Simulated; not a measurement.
## Molecular dynamics, with input and output: SiNH7O (part 1 of 4)

- system: SiNH7O
- method: RKS PBE0/6-31G*

It belongs to a series of runs on one base structure; here: dynamics from the highest image of the converged band. Figures and captions count atoms from 1; the log counts them from 0 in places.

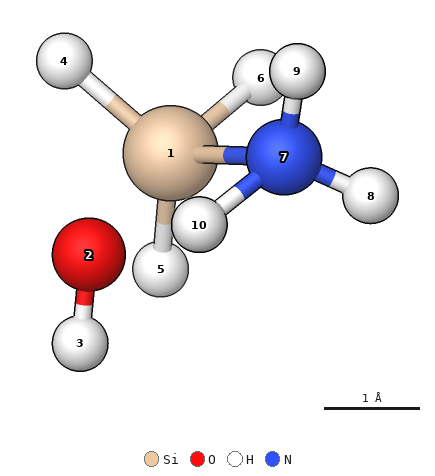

*The starting structure (ball-and-stick view, seen at an oblique angle; atoms are numbered from 1 in the order of the input).*

**Input**
```yaml
crystal:
  periodic: [false, false, false]
  atoms:
    - { symbol: Si, position_ang: [0.193713, -0.255264, -0.018917] }
    - { symbol: O, position_ang: [0.313323, 0.218429, 1.937489] }
    - { symbol: H, position_ang: [-0.553929, 0.361615, 2.338054] }
    - { symbol: H, position_ang: [1.204747, 0.800711, -0.286095] }
    - { symbol: H, position_ang: [-1.268371, 0.059724, 0.055094] }
    - { symbol: H, position_ang: [0.18451, -0.956328, -1.372145] }
    - { symbol: "N", position_ang: [0.844724, -1.777224, 0.932261] }
    - { symbol: H, position_ang: [0.269942, -2.610709, 0.838115] }
    - { symbol: H, position_ang: [1.80838, -2.024615, 0.718621] }
    - { symbol: H, position_ang: [0.651961, -1.017838, 1.866824] }
basis:
  gaussian: { orbitals: "6-31G*" }
hamiltonian:
  xc: pbe0
md:
  timestep: 0.5
  n_steps: 200
  ensemble: nve
  temperature: 100.0
  initial_velocities: maxwell_boltzmann
  seed: 2989
```

Hardware: 1 thread of Arm Neoverse V2, 24 GiB of memory available, shared host.

Run as:
```bash
dft run input.yaml --threads 1 --pin off --max-ram 2048MiB --backend cpu --events-out ev --progress --plain --runs-dir out
```

**What the program printed**
```
Engine: dft, aarch64-unknown-linux-gnu
Functional definition: PBE0
  parameter a = 0.25
  parameter kappa = 0.804
  parameter beta = 0.06672455060314922
  exchange = (1 - a)*pbe_x(kappa = kappa, mu = beta*pi^2/3) + a*exact_x
  correlation = pbe_c(beta = beta)
710 factors; integrals over basis functions are off by at most 6.9e-4 eV
mean field evaluation 1: about -11514.1005 eV, gradient 5.7e1 eV
mean field evaluation 2: about -11508.4327 eV, gradient 7.8e1 eV
mean field evaluation 4: about -11519.8723 eV, gradient 3.9e0 eV
mean field evaluation 8: about -11519.9189 eV, gradient 6.7e-2 eV
mean field -11519.91888641 eV, -423.3492105941 hartree, gradient 6.5e-5 eV, S^2 0.000000; 0 other end points of the search recorded, 0 dependent functions left out
the calculation of the forces begins
reference -11519.91890861 eV, -423.3492114098 hartree; 18, 18 occupied and 45, 45 virtual orbitals, 710 factors
md step     0: t =     0.00 fs  T =   100.0 K  F+E_penalty+E_count = -11519.91888641 eV  E_kin = 0.103408 eV  conserved = -11519.81547841 eV  (23 SCF iters)
these checks for a lower state are left out or cut short: starts, cluster_reference, orbital_swaps, neighbouring_geometries, increment
710 factors; integrals over basis functions are off by at most 6.9e-4 eV
mean field evaluation 16: about -11519.8985 eV, gradient 5.0e-1 eV
mean field -11519.91692636 eV, -423.3491385637 hartree, gradient 7.3e-6 eV, S^2 0.000000; 0 other end points of the search recorded, 0 dependent functions left out
the calculation of the forces begins
reference -11519.91694856 eV, -423.3491393796 hartree; 18, 18 occupied and 45, 45 virtual orbitals, 710 factors
md step     1: t =     0.50 fs  T =    98.1 K  F+E_penalty+E_count = -11519.91692636 eV  E_kin = 0.101480 eV  conserved = -11519.81544674 eV  (23 SCF iters)
[... from here on the SCF iterations and repeated set-up lines of each step are left out, up to the last step ...]
md step     2: t =     1.00 fs  T =    93.0 K  F+E_penalty+E_count = -11519.91150122 eV  E_kin = 0.096136 eV  conserved = -11519.81536488 eV  (23 SCF iters)
md step     3: t =     1.50 fs  T =    85.7 K  F+E_penalty+E_count = -11519.90388250 eV  E_kin = 0.088618 eV  conserved = -11519.81526448 eV  (22 SCF iters)
md step     4: t =     2.00 fs  T =    77.8 K  F+E_penalty+E_count = -11519.89563158 eV  E_kin = 0.080448 eV  conserved = -11519.81518317 eV  (22 SCF iters)
md step     5: t =     2.50 fs  T =    70.5 K  F+E_penalty+E_count = -11519.88801999 eV  E_kin = 0.072875 eV  conserved = -11519.81514530 eV  (22 SCF iters)
md step     6: t =     3.00 fs  T =    64.3 K  F+E_penalty+E_count = -11519.88165159 eV  E_kin = 0.066501 eV  conserved = -11519.81515097 eV  (22 SCF iters)
md step     7: t =     3.50 fs  T =    59.3 K  F+E_penalty+E_count = -11519.87646214 eV  E_kin = 0.061284 eV  conserved = -11519.81517784 eV  (22 SCF iters)
md step     8: t =     4.00 fs  T =    55.0 K  F+E_penalty+E_count = -11519.87205201 eV  E_kin = 0.056854 eV  conserved = -11519.81519793 eV  (22 SCF iters)
md step     9: t =     4.50 fs  T =    51.2 K  F+E_penalty+E_count = -11519.86811612 eV  E_kin = 0.052923 eV  conserved = -11519.81519330 eV  (22 SCF iters)
md step    10: t =     5.00 fs  T =    47.9 K  F+E_penalty+E_count = -11519.86472409 eV  E_kin = 0.049560 eV  conserved = -11519.81516427 eV  (23 SCF iters)
md step    11: t =     5.50 fs  T =    45.6 K  F+E_penalty+E_count = -11519.86232219 eV  E_kin = 0.047196 eV  conserved = -11519.81512667 eV  (22 SCF iters)
md step    12: t =     6.00 fs  T =    44.9 K  F+E_penalty+E_count = -11519.86148965 eV  E_kin = 0.046386 eV  conserved = -11519.81510328 eV  (22 SCF iters)
md step    13: t =     6.50 fs  T =    45.9 K  F+E_penalty+E_count = -11519.86258538 eV  E_kin = 0.047472 eV  conserved = -11519.81511325 eV  (22 SCF iters)
md step    14: t =     7.00 fs  T =    48.6 K  F+E_penalty+E_count = -11519.86545298 eV  E_kin = 0.050291 eV  conserved = -11519.81516240 eV  (22 SCF iters)
md step    15: t =     7.50 fs  T =    52.3 K  F+E_penalty+E_count = -11519.86932687 eV  E_kin = 0.054086 eV  conserved = -11519.81524038 eV  (23 SCF iters)
md step    16: t =     8.00 fs  T =    55.8 K  F+E_penalty+E_count = -11519.87300122 eV  E_kin = 0.057679 eV  conserved = -11519.81532190 eV  (23 SCF iters)
md step    17: t =     8.50 fs  T =    57.9 K  F+E_penalty+E_count = -11519.87522819 eV  E_kin = 0.059852 eV  conserved = -11519.81537593 eV  (23 SCF iters)
md step    18: t =     9.00 fs  T =    57.8 K  F+E_penalty+E_count = -11519.87520016 eV  E_kin = 0.059821 eV  conserved = -11519.81537909 eV  (23 SCF iters)
md step    19: t =     9.50 fs  T =    55.7 K  F+E_penalty+E_count = -11519.87290597 eV  E_kin = 0.057578 eV  conserved = -11519.81532843 eV  (23 SCF iters)
md step    20: t =    10.00 fs  T =    52.2 K  F+E_penalty+E_count = -11519.86917252 eV  E_kin = 0.053928 eV  conserved = -11519.81524442 eV  (24 SCF iters)
md step    21: t =    10.50 fs  T =    48.5 K  F+E_penalty+E_count = -11519.86534277 eV  E_kin = 0.050181 eV  conserved = -11519.81516220 eV  (23 SCF iters)
md step    22: t =    11.00 fs  T =    46.1 K  F+E_penalty+E_count = -11519.86273422 eV  E_kin = 0.047621 eV  conserved = -11519.81511293 eV  (23 SCF iters)
md step    23: t =    11.50 fs  T =    45.5 K  F+E_penalty+E_count = -11519.86215885 eV  E_kin = 0.047051 eV  conserved = -11519.81510780 eV  (23 SCF iters)
md step    24: t =    12.00 fs  T =    47.0 K  F+E_penalty+E_count = -11519.86374626 eV  E_kin = 0.048612 eV  conserved = -11519.81513466 eV  (23 SCF iters)
md step    25: t =    12.50 fs  T =    50.2 K  F+E_penalty+E_count = -11519.86711879 eV  E_kin = 0.051949 eV  conserved = -11519.81516961 eV  (23 SCF iters)
md step    26: t =    13.00 fs  T =    54.7 K  F+E_penalty+E_count = -11519.87175828 eV  E_kin = 0.056567 eV  conserved = -11519.81519150 eV  (23 SCF iters)
md step    27: t =    13.50 fs  T =    60.1 K  F+E_penalty+E_count = -11519.87733613 eV  E_kin = 0.062144 eV  conserved = -11519.81519170 eV  (23 SCF iters)
md step    28: t =    14.00 fs  T =    66.4 K  F+E_penalty+E_count = -11519.88385087 eV  E_kin = 0.068675 eV  conserved = -11519.81517583 eV  (23 SCF iters)
md step    29: t =    14.50 fs  T =    73.9 K  F+E_penalty+E_count = -11519.89154660 eV  E_kin = 0.076388 eV  conserved = -11519.81515837 eV  (23 SCF iters)
md step    30: t =    15.00 fs  T =    82.7 K  F+E_penalty+E_count = -11519.90068860 eV  E_kin = 0.085533 eV  conserved = -11519.81515527 eV  (23 SCF iters)
md step    31: t =    15.50 fs  T =    93.0 K  F+E_penalty+E_count = -11519.91131334 eV  E_kin = 0.096136 eV  conserved = -11519.81517689 eV  (23 SCF iters)
md step    32: t =    16.00 fs  T =   104.3 K  F+E_penalty+E_count = -11519.92306926 eV  E_kin = 0.107847 eV  conserved = -11519.81522235 eV  (23 SCF iters)
md step    33: t =    16.50 fs  T =   116.0 K  F+E_penalty+E_count = -11519.93523622 eV  E_kin = 0.119959 eV  conserved = -11519.81527760 eV  (23 SCF iters)
md step    34: t =    17.00 fs  T =   127.3 K  F+E_penalty+E_count = -11519.94694876 eV  E_kin = 0.131629 eV  conserved = -11519.81531987 eV  (23 SCF iters)
md step    35: t =    17.50 fs  T =   137.5 K  F+E_penalty+E_count = -11519.95755369 eV  E_kin = 0.142226 eV  conserved = -11519.81532744 eV  (23 SCF iters)
md step    36: t =    18.00 fs  T =   146.7 K  F+E_penalty+E_count = -11519.96694246 eV  E_kin = 0.151650 eV  conserved = -11519.81529202 eV  (22 SCF iters)
md step    37: t =    18.50 fs  T =   155.2 K  F+E_penalty+E_count = -11519.97566905 eV  E_kin = 0.160442 eV  conserved = -11519.81522718 eV  (22 SCF iters)
md step    38: t =    19.00 fs  T =   164.0 K  F+E_penalty+E_count = -11519.98474293 eV  E_kin = 0.169581 eV  conserved = -11519.81516231 eV  (22 SCF iters)
md step    39: t =    19.50 fs  T =   174.1 K  F+E_penalty+E_count = -11519.99517284 eV  E_kin = 0.180044 eV  conserved = -11519.81512867 eV  (22 SCF iters)
md step    40: t =    20.00 fs  T =   186.0 K  F+E_penalty+E_count = -11520.00748831 eV  E_kin = 0.192346 eV  conserved = -11519.81514213 eV  (22 SCF iters)
md step    41: t =    20.50 fs  T =   199.5 K  F+E_penalty+E_count = -11520.02149507 eV  E_kin = 0.206299 eV  conserved = -11519.81519610 eV  (24 SCF iters)
md step    42: t =    21.00 fs  T =   213.8 K  F+E_penalty+E_count = -11520.03637439 eV  E_kin = 0.221107 eV  conserved = -11519.81526724 eV  (25 SCF iters)
md step    43: t =    21.50 fs  T =   227.9 K  F+E_penalty+E_count = -11520.05104223 eV  E_kin = 0.235714 eV  conserved = -11519.81532822 eV  (25 SCF iters)
md step    44: t =    22.00 fs  T =   241.0 K  F+E_penalty+E_count = -11520.06457619 eV  E_kin = 0.249218 eV  conserved = -11519.81535863 eV  (25 SCF iters)
md step    45: t =    22.50 fs  T =   252.6 K  F+E_penalty+E_count = -11520.07653966 eV  E_kin = 0.261190 eV  conserved = -11519.81534942 eV  (25 SCF iters)
md step    46: t =    23.00 fs  T =   262.9 K  F+E_penalty+E_count = -11520.08711987 eV  E_kin = 0.271815 eV  conserved = -11519.81530443 eV  (25 SCF iters)
md step    47: t =    23.50 fs  T =   272.5 K  F+E_penalty+E_count = -11520.09706093 eV  E_kin = 0.281822 eV  conserved = -11519.81523896 eV  (25 SCF iters)
md step    48: t =    24.00 fs  T =   282.6 K  F+E_penalty+E_count = -11520.10741538 eV  E_kin = 0.292239 eV  conserved = -11519.81517621 eV  (24 SCF iters)
md step    49: t =    24.50 fs  T =   294.0 K  F+E_penalty+E_count = -11520.11917522 eV  E_kin = 0.304035 eV  conserved = -11519.81514041 eV  (25 SCF iters)
md step    50: t =    25.00 fs  T =   307.3 K  F+E_penalty+E_count = -11520.13289929 eV  E_kin = 0.317754 eV  conserved = -11519.81514559 eV  (25 SCF iters)
md step    51: t =    25.50 fs  T =   322.3 K  F+E_penalty+E_count = -11520.14850223 eV  E_kin = 0.333315 eV  conserved = -11519.81518760 eV  (26 SCF iters)
md step    52: t =    26.00 fs  T =   338.5 K  F+E_penalty+E_count = -11520.16532925 eV  E_kin = 0.350085 eV  conserved = -11519.81524442 eV  (25 SCF iters)
md step    53: t =    26.50 fs  T =   355.1 K  F+E_penalty+E_count = -11520.18250332 eV  E_kin = 0.367216 eV  conserved = -11519.81528698 eV  (25 SCF iters)
md step    54: t =    27.00 fs  T =   371.4 K  F+E_penalty+E_count = -11520.19936425 eV  E_kin = 0.384067 eV  conserved = -11519.81529728 eV  (25 SCF iters)
md step    55: t =    27.50 fs  T =   387.3 K  F+E_penalty+E_count = -11520.21574375 eV  E_kin = 0.400465 eV  conserved = -11519.81527828 eV  (25 SCF iters)
md step    56: t =    28.00 fs  T =   403.0 K  F+E_penalty+E_count = -11520.23193131 eV  E_kin = 0.416683 eV  conserved = -11519.81524808 eV  (25 SCF iters)
md step    57: t =    28.50 fs  T =   418.9 K  F+E_penalty+E_count = -11520.24840068 eV  E_kin = 0.433173 eV  conserved = -11519.81522725 eV  (28 SCF iters)
md step    58: t =    29.00 fs  T =   435.4 K  F+E_penalty+E_count = -11520.26549924 eV  E_kin = 0.450273 eV  conserved = -11519.81522618 eV  (28 SCF iters)
md step    59: t =    29.50 fs  T =   452.6 K  F+E_penalty+E_count = -11520.28328120 eV  E_kin = 0.468038 eV  conserved = -11519.81524350 eV  (28 SCF iters)
md step    60: t =    30.00 fs  T =   470.2 K  F+E_penalty+E_count = -11520.30151687 eV  E_kin = 0.486245 eV  conserved = -11519.81527207 eV  (24 SCF iters)
md step    61: t =    30.50 fs  T =   487.9 K  F+E_penalty+E_count = -11520.31979647 eV  E_kin = 0.504492 eV  conserved = -11519.81530477 eV  (28 SCF iters)
md step    62: t =    31.00 fs  T =   505.1 K  F+E_penalty+E_count = -11520.33764038 eV  E_kin = 0.522304 eV  conserved = -11519.81533629 eV  (28 SCF iters)
md step    63: t =    31.50 fs  T =   521.5 K  F+E_penalty+E_count = -11520.35458692 eV  E_kin = 0.539225 eV  conserved = -11519.81536151 eV  (28 SCF iters)
md step    64: t =    32.00 fs  T =   536.6 K  F+E_penalty+E_count = -11520.37027641 eV  E_kin = 0.554902 eV  conserved = -11519.81537403 eV  (28 SCF iters)
md step    65: t =    32.50 fs  T =   550.4 K  F+E_penalty+E_count = -11520.38454449 eV  E_kin = 0.569176 eV  conserved = -11519.81536884 eV  (28 SCF iters)
md step    66: t =    33.00 fs  T =   563.0 K  F+E_penalty+E_count = -11520.39749144 eV  E_kin = 0.582145 eV  conserved = -11519.81534650 eV  (28 SCF iters)
md step    67: t =    33.50 fs  T =   574.6 K  F+E_penalty+E_count = -11520.40946661 eV  E_kin = 0.594150 eV  conserved = -11519.81531616 eV  (28 SCF iters)
md step    68: t =    34.00 fs  T =   585.7 K  F+E_penalty+E_count = -11520.42092935 eV  E_kin = 0.605637 eV  conserved = -11519.81529227 eV  (27 SCF iters)
md step    69: t =    34.50 fs  T =   596.6 K  F+E_penalty+E_count = -11520.43222974 eV  E_kin = 0.616942 eV  conserved = -11519.81528817 eV  (27 SCF iters)
md step    70: t =    35.00 fs  T =   607.4 K  F+E_penalty+E_count = -11520.44341670 eV  E_kin = 0.628110 eV  conserved = -11519.81530711 eV  (27 SCF iters)
md step    71: t =    35.50 fs  T =   617.8 K  F+E_penalty+E_count = -11520.45418758 eV  E_kin = 0.638844 eV  conserved = -11519.81534340 eV  (27 SCF iters)
md step    72: t =    36.00 fs  T =   627.2 K  F+E_penalty+E_count = -11520.46398708 eV  E_kin = 0.648602 eV  conserved = -11519.81538541 eV  (24 SCF iters)
md step    73: t =    36.50 fs  T =   635.1 K  F+E_penalty+E_count = -11520.47218699 eV  E_kin = 0.656764 eV  conserved = -11519.81542304 eV  (24 SCF iters)
md step    74: t =    37.00 fs  T =   641.0 K  F+E_penalty+E_count = -11520.47825185 eV  E_kin = 0.662804 eV  conserved = -11519.81544801 eV  (24 SCF iters)
md step    75: t =    37.50 fs  T =   644.4 K  F+E_penalty+E_count = -11520.48186590 eV  E_kin = 0.666410 eV  conserved = -11519.81545547 eV  (24 SCF iters)
md step    76: t =    38.00 fs  T =   645.6 K  F+E_penalty+E_count = -11520.48301475 eV  E_kin = 0.667572 eV  conserved = -11519.81544238 eV  (24 SCF iters)
md step    77: t =    38.50 fs  T =   644.6 K  F+E_penalty+E_count = -11520.48201321 eV  E_kin = 0.666600 eV  conserved = -11519.81541306 eV  (24 SCF iters)
md step    78: t =    39.00 fs  T =   642.2 K  F+E_penalty+E_count = -11520.47942984 eV  E_kin = 0.664052 eV  conserved = -11519.81537802 eV  (24 SCF iters)
md step    79: t =    39.50 fs  T =   638.8 K  F+E_penalty+E_count = -11520.47591070 eV  E_kin = 0.660560 eV  conserved = -11519.81535092 eV  (24 SCF iters)
md step    80: t =    40.00 fs  T =   635.0 K  F+E_penalty+E_count = -11520.47195958 eV  E_kin = 0.656617 eV  conserved = -11519.81534214 eV  (23 SCF iters)
md step    81: t =    40.50 fs  T =   630.9 K  F+E_penalty+E_count = -11520.46777434 eV  E_kin = 0.652422 eV  conserved = -11519.81535255 eV  (24 SCF iters)
md step    82: t =    41.00 fs  T =   626.5 K  F+E_penalty+E_count = -11520.46322550 eV  E_kin = 0.647852 eV  conserved = -11519.81537312 eV  (24 SCF iters)
md step    83: t =    41.50 fs  T =   621.4 K  F+E_penalty+E_count = -11520.45799806 eV  E_kin = 0.642611 eV  conserved = -11519.81538747 eV  (24 SCF iters)
md step    84: t =    42.00 fs  T =   615.5 K  F+E_penalty+E_count = -11520.45184961 eV  E_kin = 0.636471 eV  conserved = -11519.81537853 eV  (24 SCF iters)
md step    85: t =    42.50 fs  T =   608.8 K  F+E_penalty+E_count = -11520.44487474 eV  E_kin = 0.629537 eV  conserved = -11519.81533786 eV  (24 SCF iters)
md step    86: t =    43.00 fs  T =   601.9 K  F+E_penalty+E_count = -11520.43764111 eV  E_kin = 0.622370 eV  conserved = -11519.81527106 eV  (24 SCF iters)
md step    87: t =    43.50 fs  T =   595.6 K  F+E_penalty+E_count = -11520.43111014 eV  E_kin = 0.615913 eV  conserved = -11519.81519732 eV  (24 SCF iters)
md step    88: t =    44.00 fs  T =   591.1 K  F+E_penalty+E_count = -11520.42635389 eV  E_kin = 0.611213 eV  conserved = -11519.81514085 eV  (24 SCF iters)
md step    89: t =    44.50 fs  T =   589.0 K  F+E_penalty+E_count = -11520.42419584 eV  E_kin = 0.609076 eV  conserved = -11519.81511940 eV  (24 SCF iters)
md step    90: t =    45.00 fs  T =   589.7 K  F+E_penalty+E_count = -11520.42495435 eV  E_kin = 0.609820 eV  conserved = -11519.81513460 eV  (24 SCF iters)
md step    91: t =    45.50 fs  T =   593.0 K  F+E_penalty+E_count = -11520.42842722 eV  E_kin = 0.613256 eV  conserved = -11519.81517104 eV  (24 SCF iters)
md step    92: t =    46.00 fs  T =   598.5 K  F+E_penalty+E_count = -11520.43412738 eV  E_kin = 0.618922 eV  conserved = -11519.81520529 eV  (24 SCF iters)
md step    93: t =    46.50 fs  T =   605.8 K  F+E_penalty+E_count = -11520.44163530 eV  E_kin = 0.626416 eV  conserved = -11519.81521921 eV  (24 SCF iters)
md step    94: t =    47.00 fs  T =   614.7 K  F+E_penalty+E_count = -11520.45086504 eV  E_kin = 0.635655 eV  conserved = -11519.81520993 eV  (24 SCF iters)
md step    95: t =    47.50 fs  T =   625.6 K  F+E_penalty+E_count = -11520.46209639 eV  E_kin = 0.646907 eV  conserved = -11519.81518985 eV  (27 SCF iters)
md step    96: t =    48.00 fs  T =   638.8 K  F+E_penalty+E_count = -11520.47577189 eV  E_kin = 0.660593 eV  conserved = -11519.81517846 eV  (27 SCF iters)
md step    97: t =    48.50 fs  T =   654.7 K  F+E_penalty+E_count = -11520.49218354 eV  E_kin = 0.676991 eV  conserved = -11519.81519207 eV  (27 SCF iters)
md step    98: t =    49.00 fs  T =   673.0 K  F+E_penalty+E_count = -11520.51120711 eV  E_kin = 0.695970 eV  conserved = -11519.81523715 eV  (27 SCF iters)
md step    99: t =    49.50 fs  T =   693.3 K  F+E_penalty+E_count = -11520.53219065 eV  E_kin = 0.716882 eV  conserved = -11519.81530881 eV  (24 SCF iters)
md step   100: t =    50.00 fs  T =   714.3 K  F+E_penalty+E_count = -11520.55403007 eV  E_kin = 0.738638 eV  conserved = -11519.81539200 eV  (27 SCF iters)
md step   101: t =    50.50 fs  T =   734.9 K  F+E_penalty+E_count = -11520.57541169 eV  E_kin = 0.759947 eV  conserved = -11519.81546493 eV  (27 SCF iters)
md step   102: t =    51.00 fs  T =   754.0 K  F+E_penalty+E_count = -11520.59516411 eV  E_kin = 0.779659 eV  conserved = -11519.81550492 eV  (27 SCF iters)
md step   103: t =    51.50 fs  T =   770.9 K  F+E_penalty+E_count = -11520.61262200 eV  E_kin = 0.797126 eV  conserved = -11519.81549640 eV  (27 SCF iters)
md step   104: t =    52.00 fs  T =   785.7 K  F+E_penalty+E_count = -11520.62787205 eV  E_kin = 0.812432 eV  conserved = -11519.81543963 eV  (27 SCF iters)
md step   105: t =    52.50 fs  T =   799.2 K  F+E_penalty+E_count = -11520.64175197 eV  E_kin = 0.826398 eV  conserved = -11519.81535357 eV  (27 SCF iters)
md step   106: t =    53.00 fs  T =   812.6 K  F+E_penalty+E_count = -11520.65555419 eV  E_kin = 0.840283 eV  conserved = -11519.81527088 eV  (27 SCF iters)
```

Run time: the PBE0/6-31G* dynamics run behind this (10 atoms in its input) took 5.8 min on one thread of Arm Neoverse V2. The machine was shared, so the time is rough. The program was a development build.
